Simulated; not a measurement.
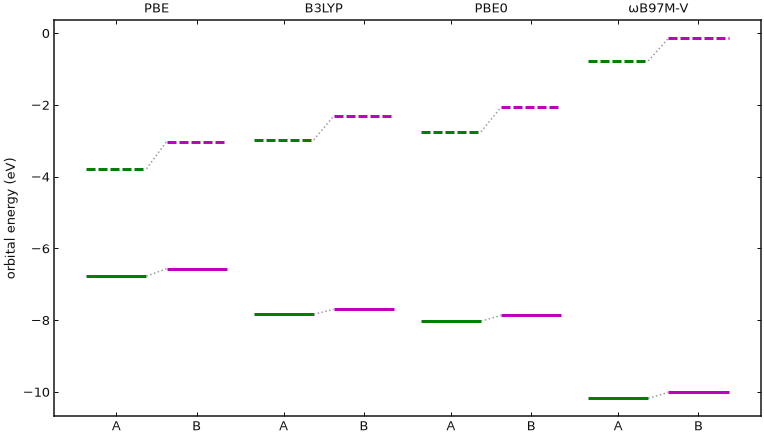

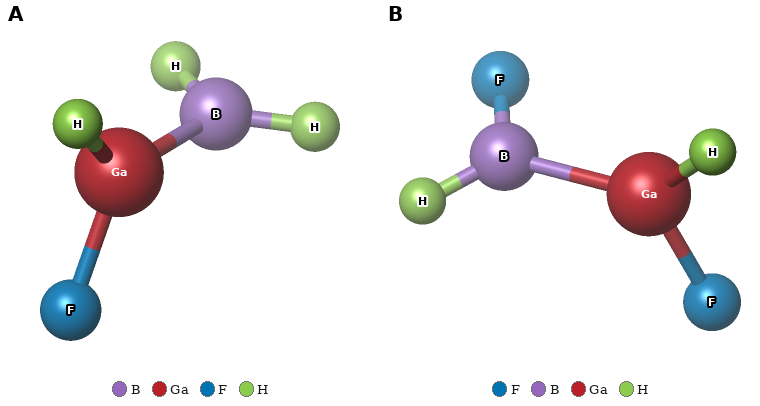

One change: A, GaBH₃F (SMILES [BH2][GaH][F]), becomes B, GaBH₂F₂ (SMILES F[BH][GaH][F]). H on B is replaced by F. HOMO (solid) and LUMO (dashed) computed in def2-TZVPP at PBE0-D4/def2-TZVP geometries, both minima by their frequencies, gas phase.

Q: What does the change do to HOMO and LUMO?

A: PBE: the HOMO rises by 0.21 eV, the LUMO rises by 0.76 eV, and the separation goes from 2.99 to 3.54 eV. B3LYP: the HOMO rises by 0.15 eV, the LUMO rises by 0.67 eV, and the separation goes from 4.86 to 5.39 eV. PBE0: the HOMO rises by 0.16 eV, the LUMO rises by 0.69 eV, and the separation goes from 5.28 to 5.80 eV. ωB97M-V: the HOMO rises by 0.17 eV, the LUMO rises by 0.63 eV, and the separation goes from 9.41 to 9.87 eV.

Q: Do the functionals agree on the effect?

A: They agree on the direction for both levels; the HOMO shift lies between 0.15 and 0.21 eV and the LUMO shift between 0.63 and 0.76 eV, while the separations themselves differ by up to 6.4 eV between functionals.

Note: one conformer of each flexible molecule.
